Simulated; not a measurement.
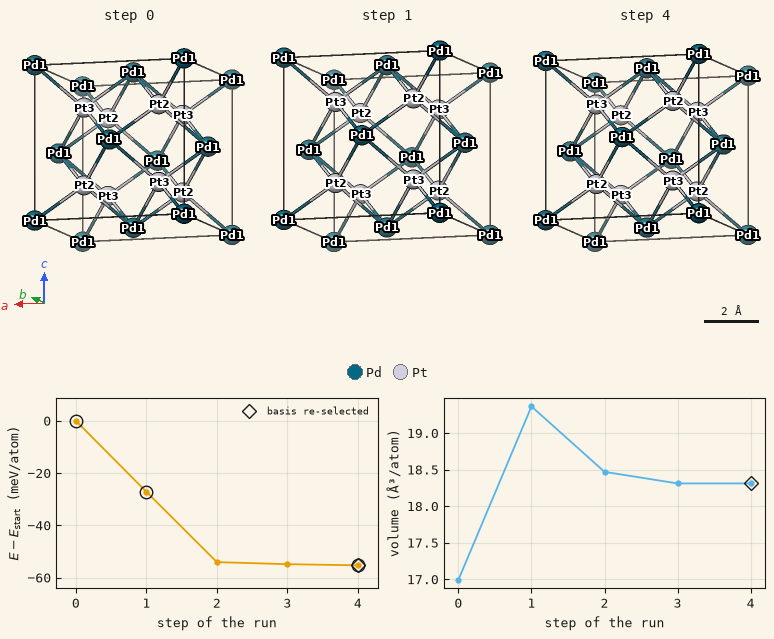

Frames of a relaxation of crystalline PdPt2 (a generated structure, set up in Fm-3m) (coarse preliminary run), marked on the history of the run. A ball-and-stick model of the conventional cell (4 times the calculation's cell), seen from a free direction. Lengths and directions refer to the drawn axes.

All numbers below come from DFT PBE, scalar-relativistic, plane waves, PAW. Set-up: plane-wave cutoff 420 eV; k-point mesh 6 × 6 × 6; occupations gaussian; smearing width 0.1 eV; no spin polarisation; cell and atoms relaxed; force threshold 0.04 eV/Å; at most 70 steps.

Q: Describe the path.

A: Over 3 accepted moves (4 points after the start) the energy falls by 55.3 meV per atom. All forces vanish by symmetry, so only the cell relaxes. The pressure goes from 14.63 to −0.07 GPa. At 1 point the geometry stayed and the basis and grid were re-selected for the new cell (energy shift of 0.5 meV per atom at most each time). No atom moves by more than 0.005 Å relative to the cell. The volume changes by +7.8 %, with a = b = c 5.886 → 6.035 Å (+2.5 %). Near-neighbour distances that change, for instance: Pd1–Pt2 2.549 → 2.613 Å. The space group stays Fm-3m (No. 225). Energy changes below include the shifts from bases selected anew. From step 0 to 1: volume +14.0 %, energy −27.1 meV per atom. From step 1 to 4: volume −5.4 %, energy −28.1 meV per atom.

| step | E − E(0), meV/atom | pressure, GPa | volume, Å³/atom | note |
| --- | --- | --- | --- | --- |
| 0 | 0.00 | 14.63 | 16.994 |  |
| 1 | -27.14 | -7.78 | 19.366 |  |
| 2 | -54.04 | -1.39 | 18.471 |  |
| 3 | -54.82 | -0.04 | 18.312 |  |
| 4 | -55.27 | -0.07 | 18.312 | same geometry, new basis |

Timing: the PBE cell relaxation behind this (3 atoms in its input) took 21 s of wall time on one thread of AMD EPYC (Zen 3), with a peak memory of 0.36 GiB. Command: `dft run input.yaml --threads 1 --pin off --max-ram 2560MiB --backend cpu --events-out ev --progress --plain --runs-dir out`. The host was shared, and the program was a development build.
